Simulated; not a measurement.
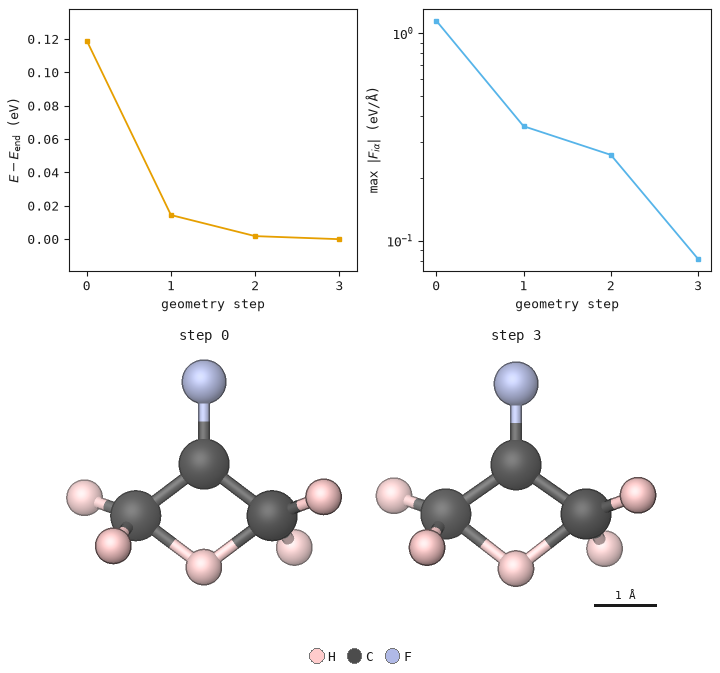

First and last geometry of a saddle-point search of C₃H₅F, with the history of the run. The picture is a ball-and-stick view, seen face on.

All numbers below come from RKS PBE0-D4/def2-SVP.

The input:
```yaml
crystal:
  periodic: [false, false, false]
  atoms:
    - {symbol: H, position_ang: [-0.367300, -0.910200, -0.337700]}
    - {symbol: C, position_ang: [0.783300, -0.250800, -0.789500]}
    - {symbol: C, position_ang: [0.228900, 0.565700, 0.211900]}
    - {symbol: F, position_ang: [0.704200, 1.745900, 0.646000]}
    - {symbol: C, position_ang: [-0.923400, -0.097000, 0.660100]}
    - {symbol: H, position_ang: [1.865700, -0.304900, -0.912700]}
    - {symbol: H, position_ang: [0.299800, -0.262700, -1.757000]}
    - {symbol: H, position_ang: [-0.802400, -0.967100, 1.290600]}
    - {symbol: H, position_ang: [-1.788900, 0.481100, 0.988300]}
basis:
  gaussian: {orbitals: def2-SVP}
hamiltonian: {xc: pbe0, dispersion: d4}
saddle:
  max_steps: 4
  mode_guess:
    - [-0.6900, 0.1923, 0.2269]
    - [0.2129, 0.2090, -0.0678]
    - [0.1361, -0.0248, -0.0845]
    - [0.0722, -0.0772, 0.1297]
    - [0.0434, -0.2017, -0.2214]
    - [0.1328, 0.1675, -0.0732]
    - [-0.0133, -0.1957, 0.0891]
    - [0.0940, 0.0581, 0.1877]
    - [0.0119, -0.1274, -0.1864]
```

Launched with:
```bash
dft run in.yaml --threads 2 --pin off --events-out ev --progress --plain --max-ram 4352MiB
```

Did the run converge, and what did it change?

The relaxation stopped without meeting its thresholds, so the last structure isn't shown to be converged. The input was poor on purpose: too few steps. H6 moves most after the best rigid fit: 0.055 Å. Largest moves by element: H 0.055 Å, C 0.045 Å, F 0.035 Å. Near-neighbour distances that change, for instance: H1–C2 1.401 → 1.461 Å, C3–F4 1.344 → 1.323 Å, C2–H7 1.082 → 1.097 Å, C2–H6 1.091 → 1.101 Å. Among the angles between lasting bonds that change: C2–C3–C5 106.1° → 110.5°, H6–C2–H7 110.0° → 113.3°, C3–C5–H8 118.3° → 115.6°. After 3 geometry steps the energy has fallen by 0.119 eV. The largest force component goes from 1.2 to 0.082 eV/Å. Cost: 12 s on 2 threads of Intel Xeon Platinum 8488C, on a shared host.

```json
{"step": "0", "E − E(0), eV": "0.0000", "largest force component, eV/Å": "1.1509"}
{"step": "1", "E − E(0), eV": "-0.1047", "largest force component, eV/Å": "0.3569"}
{"step": "2", "E − E(0), eV": "-0.1173", "largest force component, eV/Å": "0.2596"}
{"step": "3", "E − E(0), eV": "-0.1191", "largest force component, eV/Å": "0.0817"}
```
